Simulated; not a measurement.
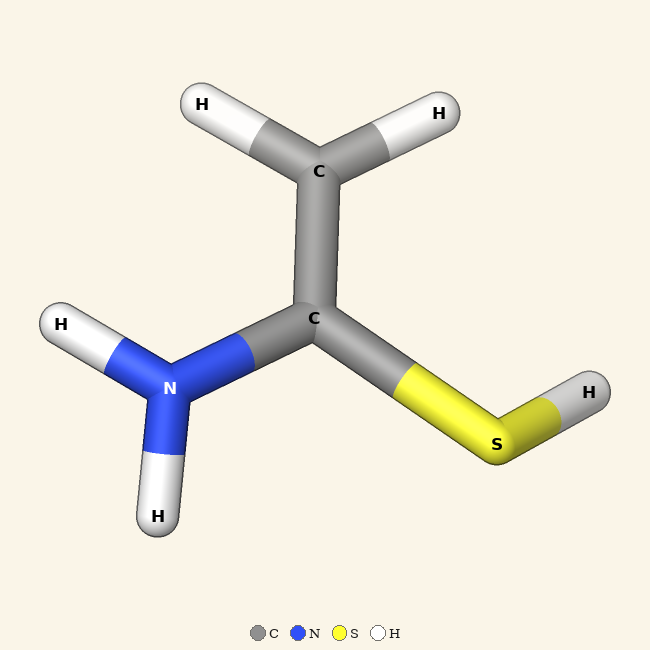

The structure as it stands in the input.

Input:

```yaml
crystal:
  periodic: [false, false, false]
  atoms:
    - {symbol: C, position_ang: [0.666811, 0.991187, -0.025486]}
    - {symbol: C, position_ang: [-0.166608, -0.050970, -0.051253]}
    - {symbol: N, position_ang: [0.013697, -1.203104, -0.796000]}
    - {symbol: S, position_ang: [-1.729900, -0.092739, 0.778240]}
    - {symbol: H, position_ang: [1.634195, 0.930112, -0.510584]}
    - {symbol: H, position_ang: [0.394187, 1.923434, 0.446102]}
    - {symbol: H, position_ang: [-0.224613, -2.061340, -0.322951]}
    - {symbol: H, position_ang: [0.894924, -1.252061, -1.283225]}
    - {symbol: H, position_ang: [-1.394094, 0.769182, 1.748057]}
basis:
  gaussian: {orbitals: def2-SVP}
hamiltonian: {xc: {name: revPBE}, dispersion: d3bjatm}
md: {timestep: 0.5 fs, n_steps: 30, ensemble: nvt_langevin, temperature: 700, initial_velocities: maxwell_boltzmann, friction: 0.01, seed: 290}
```

It was started with:

```sh
dft run in.yaml --threads 2 --pin off --events-out ev --progress --plain --max-ram 4352MiB
```

Output (its end):

```
mean field -14470.72833720 eV, -531.7894577802 hartree, gradient 2.1e-5 eV, S^2 0.000000; 1 other end points of the search recorded, 0 dependent functions left out
the calculation of the forces begins
reference -14470.72837328 eV, -531.7894591062 hartree; 20, 20 occupied and 65, 65 virtual orbitals, 983 factors
md step    30: t =    15.00 fs  T =   549.0 K  F+E_penalty+E_count = -14471.21469204 eV  E_kin = 0.638704 eV  (31 SCF iters)
Total energy: -14471.21472812 eV, -531.8073323167 hartree
Atom 0 at     0.650925     0.953994    -0.118042 Å, force     2.688433     2.446977    -0.003295 eV/Å
Atom 1 at    -0.160884    -0.044236    -0.033094 Å, force    -3.094922    -4.554690    -0.641217 eV/Å
Atom 2 at    -0.025671    -1.216871    -0.846536 Å, force     0.815312     0.543092    -0.642296 eV/Å
Atom 3 at    -1.696804    -0.116645     0.863571 Å, force    -0.426365    -0.230538    -0.022455 eV/Å
Atom 4 at     1.580763     0.648940    -0.563219 Å, force     1.047902     0.351895    -0.607035 eV/Å
Atom 5 at     0.594656     1.926250     0.347107 Å, force    -0.294082     0.455326     0.279787 eV/Å
Atom 6 at    -0.283560    -2.186816    -0.609608 Å, force    -0.018735     0.721069     0.515446 eV/Å
Atom 7 at     0.747767    -1.174865    -1.552862 Å, force    -0.793181    -0.003575     0.825957 eV/Å
Atom 8 at    -1.482318     1.006790     1.571827 Å, force     0.075639     0.270444     0.295108 eV/Å
Dipole moment:     0.207409    -0.157758    -0.026383 e Å
```

The run converged.

Time and hardware: the run behind this (9 atoms in its input) took 40 s (wall time) on 2 threads of Arm Neoverse V1. The host was shared, and the program was a development build.
